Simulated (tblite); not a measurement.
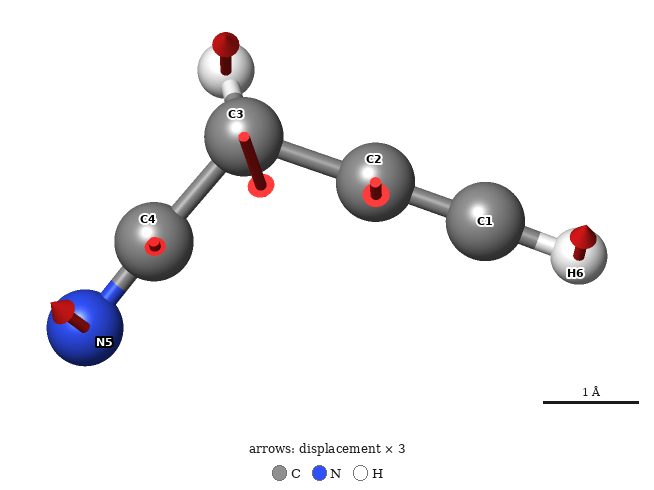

A relaxation of C₄H₂N (multiplicity 2). The starting structure is drawn; red arrows show the displacements, magnified 3 times. The two geometries are superimposed by the best rigid fit.

Style: ball-and-stick. Shown face on.

Theory: tblite, GFN2-xTB geometry optimisation, gas phase. 

Describe the change and its energy.

Answer. The energy falls by 0.937 eV in 38 geometry steps. A C atom moves most after the best rigid fit: 0.44 Å. Largest moves by element: C 0.44 Å, H 0.33 Å, N 0.22 Å. Near-neighbour distances that change, for instance: C–C 1.476 → 1.379 Å, C–H 1.131 → 1.081 Å, C–N 1.176 → 1.155 Å, C–C 1.229 → 1.213 Å. Among the angles between lasting bonds that change: C–C–H 103.1° → 118.5°, C–C–C 111.0° → 121.6°, C–C–H 110.2° → 119.9°. The run took 0.11 s on 1 thread of Arm Neoverse V1 (shared host).
